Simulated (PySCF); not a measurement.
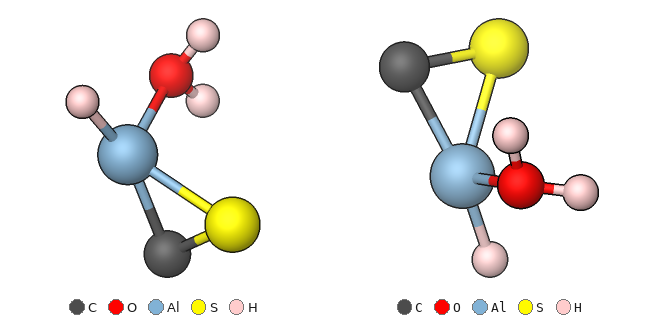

Source: calculation with PySCF.

Two views of one molecule.

### Give the formula.

CH₃AlOS, 7 atoms: 1 carbon, 3 hydrogen, 1 aluminium, 1 oxygen and 1 sulfur.

### How many bonds of each kind are drawn?

2 O–H, 1 Al–O, 1 C–S, 1 Al–S, 1 C–Al, 1 Al–H. Sticks follow a distance rule.

Cost: the PySCF run behind this (7 atoms in its input) took 6.4 min of wall time on 2 threads of AMD EPYC 7B13. The host was shared with other jobs.
